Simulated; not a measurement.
**Sr3Hg: a trial structure relaxed**

Where does Sr3Hg go from the start given, anti-AlF3 type (R-3c, No. 167)?

Method: DFT PBE, scalar-relativistic, plane waves, PAW.

## (1) The starting structure

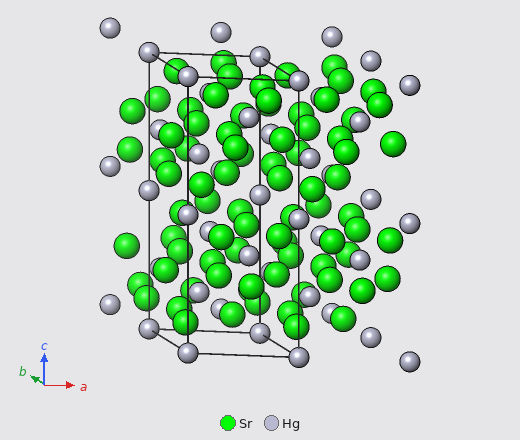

Start, viewed slightly off an axis; strontium green, mercury light grey. 2×2×1 cells are drawn. Atoms on the faces are drawn again on the opposite ones. The cell drawn here is the conventional one.

Coordinates:

```cif
data_structure
_symmetry_space_group_name_H-M 'R-3c:H'
_symmetry_Int_Tables_number 167
_cell_length_a 7.9726
_cell_length_b 7.9726
_cell_length_c 20.1254
_cell_angle_alpha 90.000
_cell_angle_beta 90.000
_cell_angle_gamma 120.000
_cell_volume 1107.83
loop_
_atom_site_label
_atom_site_type_symbol
_atom_site_symmetry_multiplicity
_atom_site_Wyckoff_symbol
_atom_site_fract_x
_atom_site_fract_y
_atom_site_fract_z
_atom_site_occupancy
Sr1 Sr 18 e 0.09417 0.33333 0.08333 1
Hg1 Hg 6 b 0.33333 0.66667 0.16667 1
```

## (2) Quick check of gap, pressure and forces

The input, input.yaml:

```yaml
crystal:
  lattice:
    - [3.9862965674, 2.3014893961, 6.7084740374]
    - [-3.9862965674, 2.3014893961, 6.7084740374]
    - [0.0, -4.6029787924, 6.7084740374]
  atoms:
    - { symbol: Sr, position: [0.1775, 0.3225, 0.75] }
    - { symbol: Sr, position: [0.75, 0.1775, 0.3225] }
    - { symbol: Sr, position: [0.3225, 0.75, 0.1775] }
    - { symbol: Sr, position: [0.8225, 0.6775, 0.25] }
    - { symbol: Sr, position: [0.25, 0.8225, 0.6775] }
    - { symbol: Sr, position: [0.6775, 0.25, 0.8225] }
    - { symbol: Hg, position: [0.5, 0.5, 0.5] }
    - { symbol: Hg, position: [0.0, 0.0, 0.0] }
basis:
  ecutwfc: 420
kpoints:
  mp_grid: { grid: [3, 3, 3] }
hamiltonian:
  xc: pbe
scf:
  occupations: { method: gaussian, width: 0.1 }
  lower_state_search: "off"
output:
  forces: true
  stress: true
  eigenvalues: true
```

Started as:

```
$ dft run input.yaml --threads 1 --pin off --max-ram 2560MiB --backend cpu --events-out ev --progress --plain --runs-dir out
```

The program printed (excerpt; [...] marks lines left out):

```text
[...]
SCF converged after 8 iterations
Free energy (F): -48890.866209 eV
[...]
E sigma→0 (E₀):  -48890.840078 eV
Entropy (-TS):   -0.052262 eV (-6.533 meV/atom)
Fermi energy:    6.501832 eV
[...]
--- Forces (eV/Å), atoms counted from 1 ---
  atom   1  Sr    -0.75428948     0.00000000     0.00000000
  atom   2  Sr     0.37714474    -0.65323386    -0.00000000
  atom   3  Sr     0.37714474     0.65323386     0.00000000
  atom   4  Sr     0.75428948    -0.00000000     0.00000000
  atom   5  Sr    -0.37714474     0.65323386     0.00000000
  atom   6  Sr    -0.37714474    -0.65323386    -0.00000000
  atom   7  Hg    -0.00000000     0.00000000    -0.00000000
  atom   8  Hg     0.00000000     0.00000000     0.00000000
[...]
--- Stress (GPa, compression-positive) ---
        6.642306      -0.000000       0.000000
       -0.000000       6.642306      -0.000000
       -0.000000      -0.000000       6.857774
  P = ⅓ Tr σ = 6.7141 GPa (67.141 kbar)
--- Band table (eV; the first three rows and the last of 6) ---
[...]
```

It took 4.3 s on 1 thread of Intel Xeon 6975P-C (Granite Rapids), shared host; peak memory 0.62 GiB.

Read-out: pressure 6.7 GPa, largest force 0.75 eV/Å, gap on this mesh none (metal). With stress or forces this large, a rough relaxation on a coarse mesh goes ahead of the careful one.

(Continued in part 2 of 4.)
